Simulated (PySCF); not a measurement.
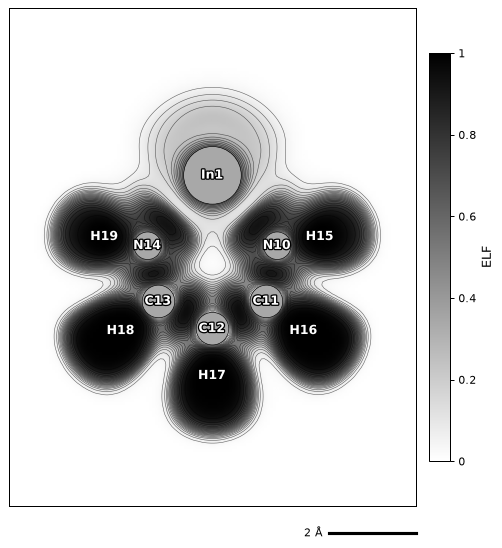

C5H11InN2 (InMe2(nacnacH)). Electron localisation function on the plane of atoms N10, C11 and C12. Grey discs cover the atomic cores.

Geometry: PBE0-D3(BJ)/def2-SVP; core potentials replace the inner electrons of In.

All numbers below come from PBE0/def2-SVPD, SCF density, gas phase, scalar-relativistic core potentials on the heavy atoms (PySCF).

```xyz
19

In    0.8108    0.0167    0.5953
C     0.4123    0.0122    2.7255
H    -0.6703    0.1096    2.8958
H     0.9233    0.8460    3.2307
H     0.7549   -0.9259    3.1879
C     2.6930    0.0370   -0.4785
H     2.4971   -0.0431   -1.5579
H     3.3378   -0.8016   -0.1752
H     3.2433    0.9719   -0.2922
N    -0.5331    1.4936   -0.3654
C    -1.5728    1.2247   -1.1239
C    -2.0641   -0.0344   -1.4900
C    -1.5404   -1.2759   -1.1073
N    -0.4934   -1.5083   -0.3472
H    -0.3822    2.4904   -0.2447
H    -2.1352    2.0819   -1.5271
H    -2.9450   -0.0499   -2.1320
H    -2.0815   -2.1523   -1.4977
H    -0.3172   -2.4992   -0.2116
```

**What does the map show?**

The section cuts through In, N, C and H sites.
C–N (1.31 Å): the ELF peaks at about 0.90 between the atoms (localised, covalent bonding).
C–C (1.40 Å): the ELF peaks at about 0.95 between the atoms; localised, covalent bonding.
In–N (2.22 Å): the ELF peaks at about 0.95 in the valence shell of N, 0.7 Å from its nucleus, and drops to about 0.10 between the two atoms.
N–H (1.02 Å): the ELF climbs to about 1 towards the hydrogen, as it does in any bond to H; a covalent bond by its length.
C–H (1.09 Å): the ELF climbs to about 1 towards the hydrogen; a covalent bond by its length.

The TDDFT PBE0/def2-SVPD run behind this (19 atoms in its input) needed 1.7 min on one thread of Arm Neoverse V1, with a peak memory of 1.2 GiB. The host was shared with other jobs, which can slow a run.
